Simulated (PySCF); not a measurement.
**NMR shielding calculation, with input and output: B$_{2}$H$_{5}$O (charge −1)**

System: B$_{2}$H$_{5}$O, charge −1, SMILES BO[BH3-].
Method: GIAO PBE0/pcSseg-1 NMR shielding, non-relativistic, gas phase (PySCF 2.14.0).

The geometry comes from this level: PBE0-D3(BJ)/ma-def2-SVP. Figures and captions count atoms from 1; the log counts them from 0 in places.

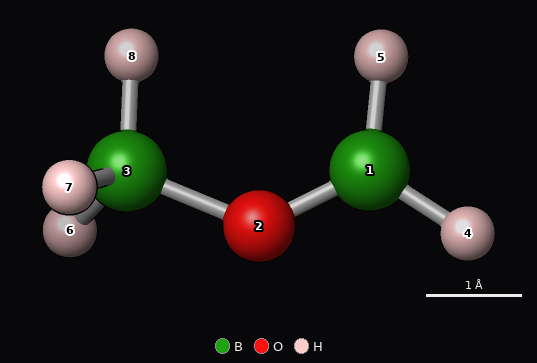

The structure (ball-and-stick view, seen at a tilt; atoms are numbered from 1 in the order of the input). Bond lengths as drawn: B–H 1.23 to 1.25 Å and B–O 1.31 to 1.52 Å.

**Input file**
```
{"job": {"kind": "nmr", "xc": "PBE0", "basis": "pcSseg-1", "pop": false}, "charge": -1, "multiplicity": 1}
B      1.105636    -0.252845    -0.356409
O     -0.184524    -0.383337    -0.178672
B     -1.125650     0.409898     0.705506
H      1.689197    -1.015407    -1.136212
H      1.777798     0.603153     0.221815
H     -2.011134     0.915437    -0.013876
H     -1.657699    -0.373206     1.518410
H     -0.506625     1.306036     1.316167
```

The first line tells a small driver script what to run in PySCF; the rest is the geometry in Å.

Run on 1 CPU thread, shared host.

Command:
```bash
OMP_NUM_THREADS=1 python <driver script> task.json out
```

**Log**
```
coarse grid: 6360 points
cycle   1  E = -127.6927512987  dE = -2.573e-02  |g| = 7.013e-01  |ddm| = 2.140e+00
cycle   2  E = -127.3835111057  dE =  3.092e-01  |g| = 1.427e+00  |ddm| = 2.669e+00
cycle   3  E = -127.8093963655  dE = -4.259e-01  |g| = 1.058e-01  |ddm| = 1.921e+00
cycle   4  E = -127.8121099434  dE = -2.714e-03  |g| = 3.571e-02  |ddm| = 1.260e-01
cycle   5  E = -127.8125025154  dE = -3.926e-04  |g| = 6.122e-03  |ddm| = 4.517e-02
cycle   6  E = -127.8125120778  dE = -9.562e-06  |g| = 1.662e-03  |ddm| = 6.636e-03
final grid: 60488 points
cycle   7  E = -127.8395329276  dE = -1.584e-05  |g| = 8.865e-03  |ddm| = 1.454e-02
cycle   8  E = -127.8395076401  dE =  2.529e-05  |g| = 1.499e-02  |ddm| = 1.465e-02
cycle   9  E = -127.8395464914  dE = -3.885e-05  |g| = 1.166e-03  |ddm| = 1.072e-02
cycle  10  E = -127.8395468656  dE = -3.742e-07  |g| = 1.182e-04  |ddm| = 1.399e-03
cycle  11  E = -127.8395468698  dE = -4.201e-09  |g| = 2.555e-05  |ddm| = 1.348e-04
cycle  12  E = -127.8395468700  dE = -1.881e-10  |g| = 8.940e-06  |ddm| = 4.849e-05
```

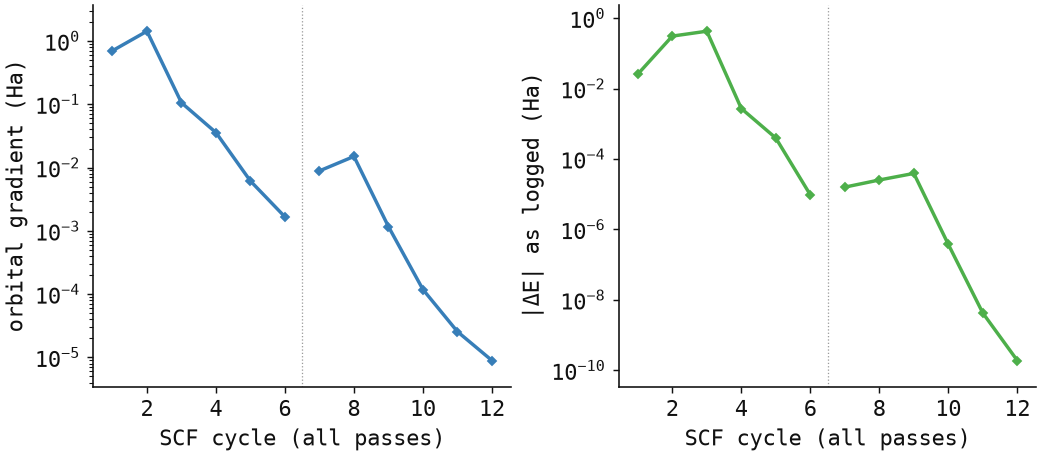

Convergence of the self-consistent field: orbital gradient and size of the energy change against the SCF cycle. The dotted line marks the change from a coarse to the final integration grid. The first 6 cycles use a coarse grid, the final grid takes over at cycle 7, and the field converges after 12 cycles in all.

```
converged SCF energy = -127.8395468700

GIAO shielding tensors (ppm)
atom      isotropic    diamagn.    paramagn.     s11        s22        s33       span
  0 B       63.223     193.850    -130.627     32.547     62.691     94.433     61.886
  1 O       31.000     393.565    -362.565   -247.882    -63.379    404.260    652.141
  2 B      113.183     184.067     -70.883     93.219    100.147    146.184     52.965
  3 H       26.224      29.953      -3.728     25.553     25.867     27.254      1.701
  4 H       25.999      30.358      -4.359     25.300     26.321     26.376      1.076
  5 H       28.225      29.149      -0.924     26.235     27.019     31.422      5.187
  6 H       28.226      29.110      -0.884     26.240     27.007     31.432      5.193
  7 H       28.329      29.445      -1.116     27.004     27.061     30.923      3.920
```

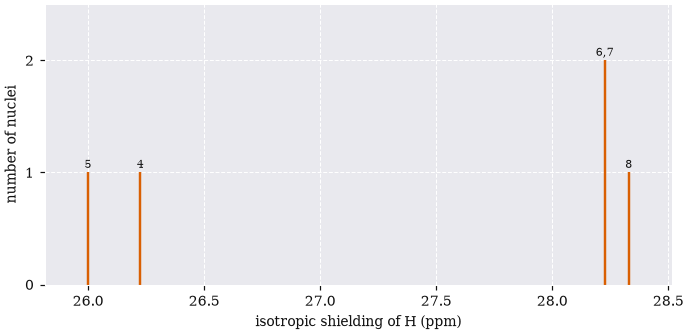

Isotropic shieldings of the hydrogen nuclei in this fixed geometry, labelled by atom number; shielding grows to the right, so chemical shift grows to the left. The least shielded is H5 (26.0 ppm), the most shielded H8 (28.3 ppm).

**Summary**

| quantity | value |
| --- | --- |
| outcome | converged |
| total energy | −127.839547 hartree |
| HOMO | −2.03 eV |
| LUMO | 4.80 eV |
| isotropic shielding, B | 63.2 to 113.2 ppm |
| isotropic shielding, O | 31.0 ppm |
| isotropic shielding, H | 26.0 to 28.3 ppm |
| wall time | 1.9 s |
| peak memory | 0.38 GiB |

Hardware: one thread of Arm Neoverse V2. The machine was shared with other jobs.
